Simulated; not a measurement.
CH2O2

Input

```
crystal:
  periodic: [false, false, false]
  atoms:
    - {symbol: O, position_ang: [0.139366, 0.124498, 2.346545]}
    - {symbol: C, position_ang: [0.095812, -0.058844, 1.024744]}
    - {symbol: O, position_ang: [-0.492842, -0.938507, 0.471840]}
    - {symbol: H, position_ang: [-0.387898, -0.580189, 2.752442]}
    - {symbol: H, position_ang: [0.683506, 0.722014, 0.521954]}
basis:
  gaussian: {orbitals: "def2-TZVPPD.json"}
hamiltonian: {xc: pbe0, dispersion: d4}
output: {orbitals: {seedname: orbitals}}
```

Run with:

```sh
dft run in.yaml --threads 4 --pin off --events-out ev --progress --plain --max-ram 9574MiB
```

Geometry: PBE0-D4/def2-TZVP.

These are results of an electronic-structure code, RKS PBE0-D4/def2-TZVPPD, not measurements.

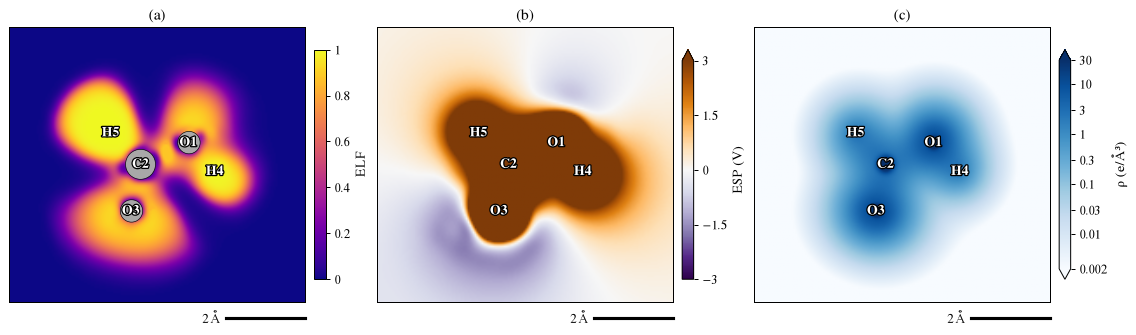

Figure 1. (a) electron localisation function; (b) electrostatic potential; (c) total electron density on the molecular plane. Grey discs cover the atomic cores in the ELF map.

> Describe what can be read from this map.

- The section cuts through O, C and H sites.
- C–O (1.19 Å): the density is about 3.5 e/Å³ at the midpoint; the ELF peaks at about 0.85 between the atoms (a short, multiple covalent bond).
- O–H (0.97 Å): ρ is about 3.8 e/Å³ halfway; the ELF climbs to about 1 towards the hydrogen, as it does in any bond to H; an ordinary covalent bond to hydrogen.
- C–O (1.34 Å): ρ is about 2.5 e/Å³ halfway; the ELF peaks at about 0.90 between the atoms; a shared but strongly polarised pair.
- C–H (1.10 Å): the density is about 2.1 e/Å³ at the midpoint; the ELF climbs to about 1 towards the hydrogen; an ordinary covalent bond to hydrogen.
- The ELF also peaks beside O3 and O1, away from the bonds: lone-pair regions.
- In this plane, outside the dense part of the molecule, the potential is most negative (−1.7 V) near O3.

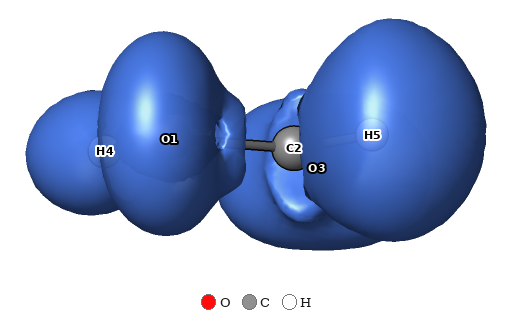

Figure 2. Isosurface of the ELF at 0.75 (blue), seen from one side. Only the valence region is drawn (cores and ρ < 0.01 e/Å³ removed).

> What do the ELF domains correspond to?

At this value the surface marks out one region around a hydrogen nucleus, one region on O in which the atom's valence shell and bonds are merged and one joined region spread over several atoms (H, O), in which their bonds and any lone pairs are merged.

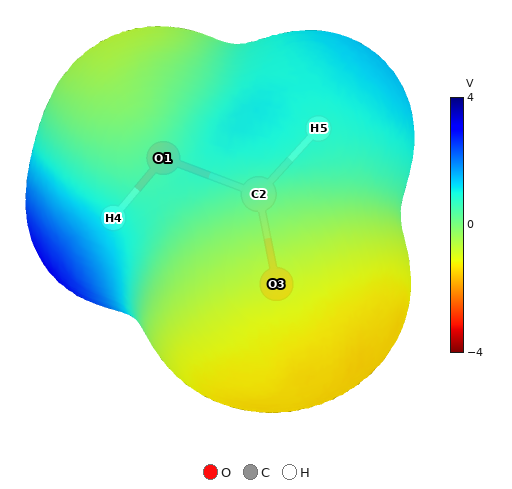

Figure 3. The electrostatic potential painted on the density surface at 0.002 e/bohr³, seen at a tilt; the colour scale runs from red (negative) to blue (positive).

> Describe the electrostatic potential map.

The most negative region (about −1.5 V) lies over O3, the most positive (about +3.0 V) over H4. O3 is a likely acceptor of a hydrogen bond.

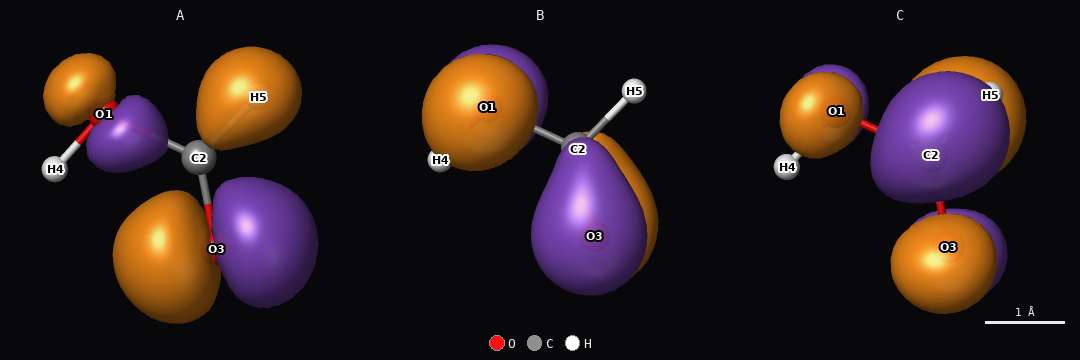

Figure 4. Three frontier orbitals at ±0.15 Å⁻³ᐟ² (orange and purple are the two phases), in no order.

> Order the three orbitals by energy and name them.

B is the HOMO−1 (−9.77 eV). Its weight (Hirshfeld) is mainly on O3 (about 45 %), O1 (about 40 %) and C2 (about 10 %); it changes sign across the molecular plane (π type). A is the HOMO (−8.61 eV). Its weight (Hirshfeld) is mainly on O3 (about 70 %), C2 (about 10 %), O1 (about 10 %) and H5 (about 5 %); it is symmetric in the molecular plane (an in-plane orbital: σ, lone-pair or in-plane π type); largely a lone pair of O3. C is the LUMO (−0.27 eV). By Hirshfeld shares it lies mainly on C2 (about 50 %), O3 (about 30 %), O1 (about 15 %) and H5 (about 10 %); it changes sign across the molecular plane (π type); π-antibonding (a node) across C2–O3.

> What is the HOMO–LUMO gap?

8.34 eV between the orbital energies.

Run time: the PBE0-D4/def2-TZVPPD run behind this (5 atoms in its input) took 0.5 s of wall time on 4 threads of Intel Xeon Platinum 8581C. The host was shared with other jobs. The program was a development build.
